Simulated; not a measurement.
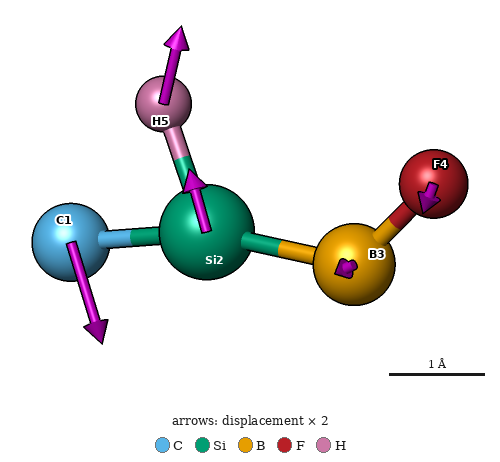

A relaxation of CHBFSi (multiplicity 2). The starting structure is drawn; purple arrows show the displacements, magnified 2 times. The two geometries are superimposed by the best rigid fit.

Style: ball-and-stick. Shown at a tilt.

The run was meant to prepare an end point of a later path (hydrogen shift) calculation, from a guessed geometry; whether the relaxed structure still is that end point isn't judged here.

Computed with UKS PBE0/STO-3G.

The input:
```yaml
crystal:
  periodic: [false, false, false]
  atoms:
    - { symbol: C, position_ang: [-1.23236, 1.16252, -0.71518] }
    - { symbol: Si, position_ang: [-0.167, -0.02066, -0.08809] }
    - { symbol: B, position_ang: [0.68612, -1.60295, 0.41996] }
    - { symbol: F, position_ang: [1.83075, -1.77493, 1.06156] }
    - { symbol: H, position_ang: [0.40852, 1.26087, 0.22825] }
magnetization:
  spin_polarized: true
  initial_magnetization: 1
basis:
  gaussian: { orbitals: STO-3G }
hamiltonian:
  xc: pbe0
relax:
  f_tol: 0.02
  max_steps: 50
output:
  orbitals: {}
```

Command:
```bash
dft run input.yaml --threads 1 --pin off --max-ram 2048MiB --backend cpu --events-out ev --progress --plain --runs-dir out
```

**Describe the change and its energy.**

The energy falls by 42.2 kJ/mol in 11 geometry steps. Largest force component: 1.4 eV/Å at the start, 0.0067 eV/Å at the end. The atom that moves furthest after the best rigid fit is C1 (0.57 Å). Largest moves by element: C 0.57 Å, H 0.44 Å, Si 0.35 Å, F 0.18 Å, B 0.14 Å. Some distances before and after: Si2–B3 1.868 → 1.949 Å, C1–Si2 1.711 → 1.735 Å, B3–F4 1.323 → 1.304 Å, Si2–H5 1.440 → 1.453 Å. Among the angles between lasting bonds that change: C1–Si2–B3 165.9° → 123.2°, C1–Si2–H5 73.4° → 114.1°, Si2–B3–F4 129.6° → 123.4°. The run took 35 s on 1 thread of Intel(R) Xeon(R) Processor @ 2.70GHz (shared host), peak memory 0.16 GiB.

Limits of the set-up: STO-3G is a minimal basis, so the numbers are rough.
